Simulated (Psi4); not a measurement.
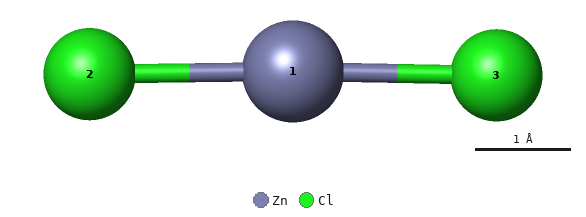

*The structure as given in the input (ball-and-stick view, seen on its broad side; atoms are numbered from 1 in the order of the input). Sticks mark near contacts.*

Bond lengths as drawn: Cl–Zn 2.14 to 2.15 Å.

**Property calculation, with input and output: ZnCl2**

System: ZnCl2.
Method: LC-BOP/def2-QZVPP, RKS (Psi4 1.11).

The geometry comes from this level: GFN2-xTB.

The input (job.json)
```
{
  "schema_name": "qcschema_input",
  "schema_version": 1,
  "molecule": {
    "schema_name": "qcschema_molecule",
    "schema_version": 2,
    "symbols": ["Zn", "Cl", "Cl"],
    "geometry": [-0.03817247, -0.02199641, 0.00018897, -0.01390838, -0.02983878, 4.05270665, 0.05208085, 0.05183519, -4.05289562],
    "molecular_charge": 0,
    "molecular_multiplicity": 1
  },
  "driver": "energy",
  "model": {
    "method": "lc-bop",
    "basis": "def2-QZVPP"
  },
  "keywords": {
    "reference": "rks",
    "scf_type": "disk_df",
    "damping_percentage": 20,
    "maxiter": 100,
    "scf_properties": ["MBIS_CHARGES", "WIBERG_LOWDIN_INDICES", "ESP_AT_NUCLEI"]
  }
}
```

Machine: 1 thread of AMD EPYC (Zen 3), 16 GiB of memory available, shared host.

Launch command:
```bash
psi4 --qcschema job.json -n 1 --memory 1600MB
```

Output
```
Psi4 1.11 release

   => Loading Basis Set <=

    Name: DEF2-QZVPP
    Role: ORBITAL
    Keyword: BASIS

         ---------------------------------------------------------
                                   SCF
                              RKS Reference
                        1 Threads,   1525 MiB Core
         ---------------------------------------------------------

  ==> Geometry <==

    Molecular point group: cs
    Full point group: Cs

    Geometry (in Bohr), charge = 0, multiplicity = 1:

       Center              X                  Y                   Z               Mass
    ------------   -----------------  -----------------  -----------------  -----------------
         ZN           0.034525508111     0.000148090498     0.000000000000    63.929142010000
         CL           0.017417201852     4.052709885388     0.000000000000    34.968852682000
         CL          -0.080535832911    -4.052980620563     0.000000000000    34.968852682000

  Running in cs symmetry.

  Rotational constants: A =    412.82120  B =      0.05240  C =      0.05239 [cm^-1]
  Rotational constants: A = 12376068.36262  B =   1570.79706  C =   1570.59771 [MHz]
  Nuclear repulsion =  287.274611556098080

  Charge       = 0
  Multiplicity = 1
  Electrons    = 64
  Nalpha       = 32
  Nbeta        = 32

  ==> Algorithm <==

  SCF Algorithm Type is DISK_DF.
  DIIS enabled.
  MOM disabled.
  Fractional occupation disabled.
  Guess Type is SAD.
  Energy threshold   = 1.00e-06
  Density threshold  = 1.00e-06
  Integral threshold = 1.00e-12

  ==> Primary Basis <==

  Basis Set: DEF2-QZVPP
    Blend: DEF2-QZVPP
    Number of shells: 72
    Number of basis functions: 240
    Number of Cartesian functions: 301
    Spherical Harmonics?: true
    Max angular momentum: 4

  ==> DFT Potential <==

   => LibXC <=

    Version 7.1.2

   => Composite Functional: LC-BOP <=

    LC-BOP GGA Exchange-Correlation Functional

    Deriv               =              1
    GGA                 =           TRUE
    Meta                =          FALSE

    Exchange Hybrid     =          FALSE
    MP2 Hybrid          =          FALSE

   => Exchange Functionals <=

    1.0000   Short-range recipe for B88 functional - erf [omega = 0.4700]

   => Exact (HF) Exchange <=

    1.0000            HF,LR [omega = 0.4700]

   => Correlation Functionals <=

    1.0000   one-parameter progressive functional (B88 version)

   => LibXC Density Thresholds  <==

    XC_HYB_GGA_XC_LC_BOP:  1.00E-14

   => Molecular Quadrature <=

    Radial Scheme          =       TREUTLER
    Pruning Scheme         =           NONE
    Nuclear Scheme         =       TREUTLER

    Blocking Scheme        =         OCTREE
    BS radius alpha        =              1
    Pruning alpha          =              1
    Radial Points          =             75
    Spherical Points       =            302
    Total Points           =          65594
    Total Blocks           =            605
    Max Points             =            256
    Max Functions          =            221
    Weights Tolerance      =       1.00E-15

   => Loading Basis Set <=

    Name: (DEF2-QZVPP AUX)
    Role: JKFIT
    Keyword: DF_BASIS_SCF

  ==> Integral Setup <==

  ==> DiskDFJK: Density-Fitted J/K Matrices <==

    J tasked:                  Yes
    K tasked:                   No
    wK tasked:                 Yes
    Omega:               4.700E-01
    Integrals threads:           1
    Memory [MiB]:              854
    Algorithm:                Core
    Integral Cache:           NONE
    Schwarz Cutoff:          1E-12
    Fitting Condition:       1E-10

   => Auxiliary Basis Set <=

  Basis Set: (DEF2-QZVPP AUX)
    Blend: DEF2-UNIVERSAL-JKFIT
    Number of shells: 134
    Number of basis functions: 520
    Number of Cartesian functions: 687
    Spherical Harmonics?: true
    Max angular momentum: 6

  Cached 100.0% of DFT collocation blocks in 0.283 [GiB].

  Minimum eigenvalue in the overlap matrix is 5.3475372330E-04.
  Reciprocal condition number of the overlap matrix is 9.7492102143E-05.
    Using symmetric orthogonalization.

  ==> Pre-Iterations <==

  SCF Guess: Superposition of Atomic Densities via on-the-fly atomic UHF (no occupation information).

   -------------------------
    Irrep   Nso     Nmo
   -------------------------
     A'       156     156
     A"        84      84
   -------------------------
    Total     240     240
   -------------------------

  ==> Iterations <==

                           Total Energy        Delta E     RMS |[F,P]|

   @DF-RKS iter SAD: -2695.68857441993350   -2.69569e+03   0.00000e+00
    Occupation by irrep:
             Ap   App
    DOCC [    25,    7 ]
    NA   [    25,    7 ]
    NB   [    25,    7 ]

   @DF-RKS iter   1: -2696.39563681979280   -7.07062e-01   2.35227e-02 DIIS/ADIIS
    Occupation by irrep:
             Ap   App
    DOCC [    24,    8 ]
    NA   [    24,    8 ]
    NB   [    24,    8 ]

   @DF-RKS iter   2: -2647.35180947836261    4.90438e+01   5.20894e-02 DIIS/ADIIS/DAMP=20%
   @DF-RKS iter   3: -2662.10948793948774   -1.47577e+01   4.06790e-03 DIIS/ADIIS/DAMP=20%
   @DF-RKS iter   4: -2694.53225219049818   -3.24228e+01   8.77031e-03 DIIS/ADIIS/DAMP=20%
   @DF-RKS iter   5: -2696.61576671157127   -2.08351e+00   3.37445e-03 DIIS/ADIIS/DAMP=20%
   @DF-RKS iter   6: -2697.93856997972625   -1.32280e+00   1.09779e-03 DIIS/ADIIS/DAMP=20%
   @DF-RKS iter   7: -2698.85419062305346   -9.15621e-01   8.36814e-04 DIIS/ADIIS/DAMP=20%
   @DF-RKS iter   8: -2698.89131984361802   -3.71292e-02   2.48816e-04 DIIS/ADIIS/DAMP=20%
   @DF-RKS iter   9: -2699.03028536497959   -1.38966e-01   9.82741e-05 DIIS/DAMP=20%
   @DF-RKS iter  10: -2699.07017239644711   -3.98870e-02   6.81666e-05 DIIS/DAMP=20%
   @DF-RKS iter  11: -2699.07716992388305   -6.99753e-03   3.21427e-05 DIIS/DAMP=20%
   @DF-RKS iter  12: -2699.08265371833113   -5.48379e-03   1.49273e-05 DIIS/DAMP=20%
   @DF-RKS iter  13: -2699.08545433161498   -2.80061e-03   5.41692e-06 DIIS/DAMP=20%
   @DF-RKS iter  14: -2699.08723500631322   -1.78067e-03   1.24765e-06 DIIS/DAMP=20%
   @DF-RKS iter  15: -2699.08849814545101   -1.26314e-03   1.32295e-06 DIIS/DAMP=20%
   @DF-RKS iter  16: -2699.08863034152910   -1.32196e-04   1.20696e-06 DIIS/DAMP=20%
   @DF-RKS iter  17: -2699.08843486524665    1.95476e-04   1.84219e-07 DIIS/DAMP=20%
   @DF-RKS iter  18: -2699.08870452705105   -2.69662e-04   3.86994e-07 DIIS/DAMP=20%
   @DF-RKS iter  19: -2699.08870627542092   -1.74837e-06   4.68755e-07 DIIS/DAMP=20%
   @DF-RKS iter  20: -2699.08871037164181   -4.09622e-06   5.48557e-07 DIIS/DAMP=20%
   @DF-RKS iter  21: -2699.08862911674669    8.12549e-05   3.02808e-07 DIIS/DAMP=20%
   @DF-RKS iter  22: -2699.08864206419685   -1.29475e-05   1.52379e-07 DIIS/DAMP=20%
   @DF-RKS iter  23: -2699.08864928097501   -7.21678e-06   2.52123e-08 DIIS/DAMP=20%
   @DF-RKS iter  24: -2699.08867810397896   -2.88230e-05   1.68042e-08 DIIS/DAMP=20%
   @DF-RKS iter  25: -2699.08868524377158   -7.13979e-06   2.02111e-08 DIIS/DAMP=20%
   @DF-RKS iter  26: -2699.08868181588605    3.42789e-06   4.53957e-09 DIIS/DAMP=20%
   @DF-RKS iter  27: -2699.08868450422870   -2.68834e-06   2.14590e-09 DIIS/DAMP=20%
   @DF-RKS iter  28: -2699.08868515247241   -6.48244e-07   7.66857e-10 DIIS/DAMP=20%
  Energy and wave function converged.

  ==> Post-Iterations <==

   Electrons on quadrature grid:
      Ntotal   =   64.0000002279 ; deviation = 2.279e-07

    Orbital Energies [Eh]
    ---------------------

    Doubly Occupied:

       1Ap  -346.131314     2Ap  -100.939573     3Ap  -100.939473
       4Ap   -41.996346     1App  -37.074541     5Ap   -37.074540
       6Ap   -37.071160     7Ap    -9.418382     8Ap    -9.418271
       9Ap    -7.241447    10Ap    -7.241340     2App   -7.235720
      11Ap    -7.235719     3App   -7.235609    12Ap    -7.235608
      13Ap    -4.945300     4App   -3.381895    14Ap    -3.381893
      15Ap    -3.374277    16Ap    -0.981223    17Ap    -0.968411
      18Ap    -0.716921     5App   -0.716921     6App   -0.716298
      19Ap    -0.716293    20Ap    -0.715564    21Ap    -0.524951
      22Ap    -0.489517     7App   -0.463138    23Ap    -0.463130
       8App   -0.446662    24Ap    -0.446658

    Virtual:

      25Ap     0.003382     9App    0.041008    26Ap     0.041163
      27Ap     0.093665    28Ap     0.106089    10App    0.128572
      29Ap     0.128668    11App    0.193410    30Ap     0.193410
      31Ap     0.205894    32Ap     0.248553    12App    0.280006
      33Ap     0.280032    34Ap     0.292276    13App    0.292505
      35Ap     0.336707    14App    0.336750    36Ap     0.345878
      37Ap     0.399802    38Ap     0.425636    39Ap     0.428565
      15App    0.429890    40Ap     0.429891    16App    0.486688
      41Ap     0.486689    17App    0.522698    42Ap     0.522852
      43Ap     0.590800    18App    0.591037    44Ap     0.610464
      19App    0.610554    20App    0.690496    45Ap     0.690496
      46Ap     0.702895    47Ap     0.722538    48Ap     0.772670
      49Ap     0.858961    21App    0.860110    50Ap     0.879784
      22App    0.901103    51Ap     0.901103    23App    0.954812
      52Ap     0.954814    53Ap     1.084796    54Ap     1.177786
      24App    1.195691    55Ap     1.195888    56Ap     1.246284
      25App    1.246318    57Ap     1.269659    26App    1.269783
      58Ap     1.293724    27App    1.293728    59Ap     1.317632
      28App    1.317636    60Ap     1.331746    61Ap     1.396998
      29App    1.425093    62Ap     1.425188    30App    1.453097
      63Ap     1.453312    64Ap     1.458117    31App    1.458117
      32App    1.476024    65Ap     1.476025    66Ap     1.500589
      33App    1.500592    67Ap     1.633177    68Ap     1.635469
      34App    1.695778    69Ap     1.695784    35App    1.851193
      70Ap     1.852489    71Ap     1.911789    72Ap     1.993925
      36App    1.994071    73Ap     2.104875    37App    2.104878
      74Ap     2.142361    38App    2.162821    75Ap     2.170178
      76Ap     2.344614    77Ap     2.358565    78Ap     2.457966
      39App    2.458097    79Ap     2.551629    40App    2.886626
      80Ap     2.886627    81Ap     2.960220    41App    2.960221
      82Ap     3.099212    83Ap     3.149111    42App    3.149223
      84Ap     3.226391    85Ap     3.333935    43App    3.333947
      86Ap     3.357103    44App    3.357119    45App    3.420341
      87Ap     3.420616    88Ap     3.469928    89Ap     3.510075
      46App    3.510215    90Ap     3.726407    47App    3.726407
      91Ap     3.727312    48App    3.727320    92Ap     3.736839
      49App    3.736840    50App    3.739444    51App    3.739572
      93Ap     3.739704    94Ap     3.739834    95Ap     3.762587
      96Ap     3.771794    52App    3.773343    97Ap     3.776046
      53App    3.776073    98Ap     3.797769    54App    3.846207
      99Ap     3.846679   100Ap     3.907187   101Ap     3.994877
      55App    3.995249   102Ap     4.000177   103Ap     4.027860
      56App    4.027876    57App    4.047413   104Ap     4.047426
      58App    4.055955   105Ap     4.055969    59App    4.072533
     106Ap     4.072585    60App    4.181002   107Ap     4.181031
     108Ap     4.239401   109Ap     4.337394    61App    4.341046
     110Ap     4.453887   111Ap     4.640230    62App    4.640632
     112Ap     5.036036   113Ap     5.139407   114Ap     6.065923
      63App    6.065925    64App    6.205519   115Ap     6.206101
     116Ap     6.727048   117Ap     8.116355    65App    8.116355
     118Ap     8.137149    66App    8.137443   119Ap     8.142203
      67App    8.142226   120Ap     8.153350    68App    8.153401
      69App    8.159656   121Ap     8.159721    70App    8.230468
     122Ap     8.230504   123Ap     8.247514    71App    8.291150
     124Ap     8.291466   125Ap     8.339387   126Ap     8.682741
     127Ap     8.807372    72App   10.716300   128Ap    10.716372
      73App   10.730298   129Ap    10.730367    74App   10.773540
     130Ap    10.773932   131Ap    10.852973    75App   10.852993
     132Ap    10.936953   133Ap    11.069651   134Ap    13.581366
     135Ap    23.926239    76App   23.926241   136Ap    23.955281
      77App   23.955304    78App   24.036259   137Ap    24.036496
     138Ap    24.200588   139Ap    27.567335    79App   27.567377
     140Ap    27.572006    80App   27.572009    81App   27.576967
     141Ap    27.577068    82App   27.599729   142Ap    27.599896
     143Ap    27.640814   144Ap    28.667129   145Ap    28.693541
     146Ap    41.583232    83App   41.583232   147Ap    41.586994
      84App   41.587006   148Ap    41.615898   149Ap    41.640653
     150Ap    46.665929   151Ap    97.939486   152Ap    97.967584
     153Ap   157.502249   154Ap   524.251074   155Ap   524.300279
     156Ap  1002.569277

    Final Occupation by Irrep:
             Ap   App
    DOCC [    24,    8 ]
    NA   [    24,    8 ]
    NB   [    24,    8 ]

  @DF-RKS Final Energy: -2699.08868515247241

   => Energetics <=

    Nuclear Repulsion Energy =            287.2746115560980797
    One-Electron Energy =               -4325.3684964326139379
    Two-Electron Energy =                1450.0678745204133975
    DFT Exchange-Correlation Energy =    -111.0626747963703593
    Empirical Dispersion Energy =           0.0000000000000000
    VV10 Nonlocal Energy =                  0.0000000000000000
    Total Energy =                      -2699.0886851524724079

Computation Completed

Properties will be evaluated at   0.000000,   0.000000,   0.000000 [a0]

Properties computed using the SCF density matrix

 Electrostatic potentials at the nuclear coordinates:
 ---------------------------------------------
   Center     Electrostatic Potential (a.u.)
 ---------------------------------------------
    1 ZN           -141.828980706375
    2 CL           -64.426498197188
    3 CL           -64.426599103707
 ---------------------------------------------

 Multipole Moments:

 ------------------------------------------------------------------------------------
     Multipole            Electronic (a.u.)      Nuclear  (a.u.)        Total (a.u.)
 ------------------------------------------------------------------------------------

 L = 1.  Multiply by 2.5417464519 to convert [e a0] to [Debye]
 Dipole X            :          0.0870282           -0.0372515            0.0497767
 Dipole Y            :          0.0014714           -0.0001598            0.0013117
 Dipole Z            :          0.0000000            0.0000000            0.0000000
 Magnitude           :                                                    0.0497940

 ------------------------------------------------------------------------------------
  ==> Computing MBIS Charges <==

  Electron Count from Grid (Expected Number): 64.00000 (64.00000)
  Difference:  0.00000

  MBIS Charges: (a.u.)
   Center  Symbol  Z      Pop.       Charge
      1      ZN   30   28.881743    1.118257
      2      CL   17   17.559016   -0.559016
      3      CL   17   17.559241   -0.559241

  MBIS Dipoles: [e a0]
   Center  Symbol  Z        X           Y           Z
      1      ZN   30    0.003032   -0.000159    0.000000
      2      CL   17   -0.006036    0.624829   -0.000000
      3      CL   17   -0.021131   -0.624588   -0.000000

  MBIS Quadrupoles: [e a0^2]
   Center  Symbol  Z      XX        XY        XZ        YY        YZ        ZZ
      1      ZN   30   -7.1765   -0.0056    0.0000   -7.6419   -0.0000   -7.1765
      2      CL   17   -10.5862    0.0003    0.0000   -10.5307   -0.0000   -10.5863
      3      CL   17   -10.5874    0.0010   -0.0000   -10.5322    0.0000   -10.5875

  MBIS Octupoles: [e a0^3]
   Center  Symbol  Z      XXX       XXY       XXZ       XYY       XYZ       XZZ       YYY       YYZ       YZZ       ZZZ
      1      ZN   30    0.0178   -0.0001    0.0000    0.0066   -0.0000    0.0059   -0.0001    0.0000   -0.0001    0.0000
      2      CL   17   -0.0384    1.1807   -0.0000   -0.0155   -0.0000   -0.0128    3.7066    0.0000    1.1807    0.0000
      3      CL   17   -0.1240   -1.1805   -0.0000   -0.0480    0.0000   -0.0413   -3.7064    0.0000   -1.1802    0.0000

  MBIS Radial Moments:
   Center  Symbol  Z      [a0^2]      [a0^3]      [a0^4]
      1      ZN   30   21.994862   40.778134   107.378906
      2      CL   17   31.703247   78.521888   235.085322
      3      CL   17   31.707074   78.536716   235.146028

  MBIS Valence Widths: [a0]
   Center  Symbol  Z     Width
      1      ZN   30    0.577645
      2      CL   17    0.543148
      3      CL   17    0.543178

  MBIS Valence Charges: (a.u.)
   Center  Symbol  Z     Charge
      1      ZN   30   -2.399508
      2      CL   17   -8.914315
      3      CL   17   -8.914366

  Wiberg Bond Indices using Orthogonal Lowdin Orbitals:

  Irrep: 1 Size: 3 x 3

                 1                   2                   3

    1     0.00000000000000     1.96732194796265     1.96518993399925
    2     1.96732194796265     0.00000000000000     0.04149018573041
    3     1.96518993399925     0.04149018573041     0.00000000000000

  Atomic Valences:

 #  #
 Irrep: 1
      1:    3.932511881961904
      2:    2.008812133693068
      3:    2.006680119729666

	total time  =         88 seconds =       1.47 minutes

    Psi4 run time: 0:01:27.28
```

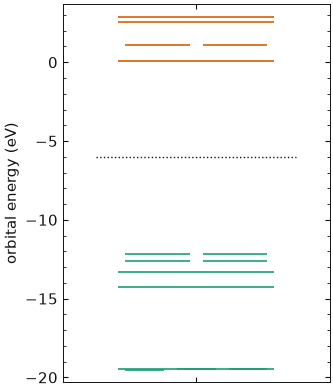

*Orbital energies near the frontier; the dotted line parts filled from empty levels, and levels within 0.02 eV of each other stand side by side.*

Highest filled −12.15 eV, lowest empty 0.09 eV, 12.24 eV apart.

Summary

| quantity | value |
| --- | --- |
| outcome | converged |
| total energy | −2699.088685 hartree |
| basis functions | 240 |
| HOMO | −12.15 eV |
| LUMO | 0.09 eV |
| dipole moment | 0.13 D |
| wall time | 90 s |
| peak memory | 0.94 GiB |

Remarks

Settings chosen away from the usual ones: damping_percentage set to 20.
